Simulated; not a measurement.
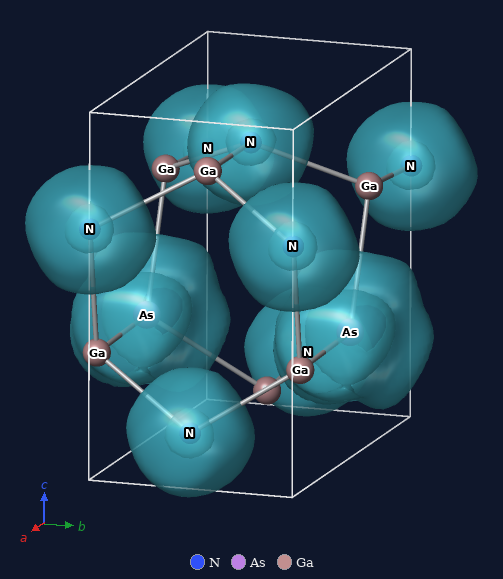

The picture shows: Ga4AsN3. Isosurface of the electron localisation function at 0.6 (cyan), seen slightly off an axis. Only the valence region is drawn (cores and ρ < 0.01 e/Å³ removed). Sticks mark near contacts.

Space group Pm; started from the ordered alloy on wurtzite lattice prototype, which need not be the ambient phase; computed pressure about 5 GPa in this cell.

These are results of DFT, PBE with spin-orbit coupling, plane waves, PAW, not measurements.

In a PAW calculation such maps are meaningful between the atoms, not at the nuclei.

```cif
data_structure
_symmetry_space_group_name_H-M 'P 1'
_symmetry_Int_Tables_number 1
_cell_length_a 5.5372
_cell_length_b 3.3705
_cell_length_c 5.9104
_cell_angle_alpha 90.000
_cell_angle_beta 90.464
_cell_angle_gamma 90.000
_cell_volume 110.30
loop_
_atom_site_label
_atom_site_type_symbol
_atom_site_fract_x
_atom_site_fract_y
_atom_site_fract_z
_atom_site_occupancy
N1 N 0.99512 0.00000 0.68142 1
N2 N 0.00220 0.50000 0.15169 1
N3 N 0.49384 0.50000 0.83037 1
As1 As 0.51016 0.00000 0.34166 1
Ga1 Ga 0.35377 0.00000 0.70478 1
Ga2 Ga 0.35101 0.50000 0.12471 1
Ga3 Ga 0.85991 0.50000 0.83306 1
Ga4 Ga 0.93399 0.00000 0.33231 1
```

> What do the ELF domains correspond to?

The ELF exceeds this value in one region on As in which the atom's valence shell and bonds are merged and three regions wrapped around N (the valence shell of each), counted in one cell of 8 atoms. Regions shared between cells count once.

Values along some short contacts:
Ga–N (1.92 Å): the ELF peaks at about 0.85 in the valence shell of N, 0.6 Å from its nucleus, and is about 0.50 at the midpoint. Ga–As (2.29 Å): the ELF peaks at about 0.75 between the atoms: a covalent bond.

Cost: the run behind this (8 atoms in its input) took 1.9 min of wall time on 4 threads of AMD EPYC 7R43 (Zen 3), with a peak memory of 2 GiB. Command: `dft run input.yaml --threads 4 --pin off --max-ram 6451MiB --backend cpu --events-out ev --progress --plain --runs-dir out`. The host was shared, so the time is rough. The program was a development build.
